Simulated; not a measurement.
System: CHFSSn.

Input

```
crystal:
  periodic: [false, false, false]
  atoms:
    - {symbol: C, position_ang: [0.181756, -0.676016, 0.268792]}
    - {symbol: F, position_ang: [0.571043, -0.155659, 1.478978]}
    - {symbol: S, position_ang: [0.162898, 0.531299, -1.091313]}
    - {symbol: Sn, position_ang: [1.822099, -1.268272, -1.147151]}
    - {symbol: H, position_ang: [-0.760005, -1.228444, 0.389063]}
basis:
  gaussian: {orbitals: def2-TZVPD}
hamiltonian: {xc: pbe0}
output: {forces: true, orbitals: {seedname: orbitals}}
```

Command:

```sh
dft run input.yaml --threads 1 --pin off --max-ram 2610MiB --events-out events.jsonl --progress --plain --runs-dir runs
```

Geometry: B3LYP-D3(BJ)/def2-SVP; core potentials replace the inner electrons of Sn.

All numbers below come from isolated molecule in a Gaussian basis; Kohn-Sham density functional theory, functional PBE0.

> What will maps of the electron density and electron localisation function show?

C–S (1.82 Å): ρ is about 1.2 e/Å³ halfway; the ELF peaks at about 0.90 between the atoms, as expected for localised, covalent bonding.
C–Sn (2.25 Å): ρ is about 0.58 e/Å³ halfway; the ELF peaks at about 0.90 in the valence shell of C, 0.7 Å from its nucleus, and drops to about 0.20 between the two atoms.
Sn–S (2.45 Å): ρ at the midpoint is about 0.49 e/Å³; the ELF peaks at about 0.70 in the valence shell of S, 0.9 Å from its nucleus, and drops to about 0.15 between the two atoms.

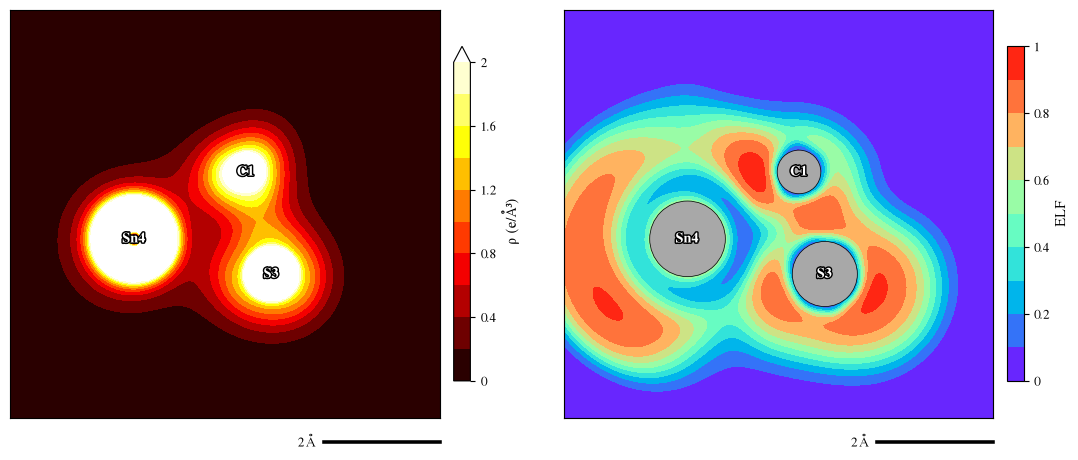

Computed electron density and electron localisation function on the plane of atoms C1, S3 and Sn4, in this order. Grey discs cover the atomic cores in the ELF map. 

Time and hardware: the run behind this (5 atoms in its input) took 13 s (wall time) on one thread of Arm Neoverse V1. The host was shared, and the program was a development build.
